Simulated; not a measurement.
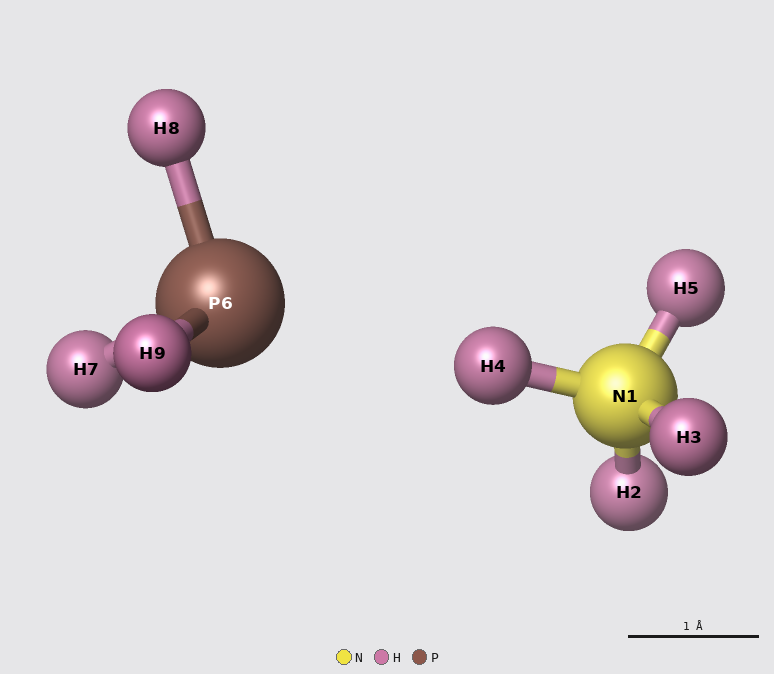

The atoms are numbered. The species has charge +1 and is a spin singlet. The geometry was computed by an optimisation with PBE0-D4/def2-TZVP.

> Describe the coordination of atom 6.

P6 has 3 neighbours (H7 at 1.41, H8 at 1.41, H9 at 1.41 Å); the arrangement is trigonal pyramidal.

> What is the geometry at N1?

N1 has 4 neighbours (H2 at 1.02, H3 at 1.02, H4 at 1.07, H5 at 1.02 Å); the arrangement is tetrahedral.

Cost: the PBE0-D4/def2-TZVP relaxation behind this (9 atoms in its input) took 7.5 s on 2 threads of Arm Neoverse V2. The host was shared with other jobs. The program was a development build.
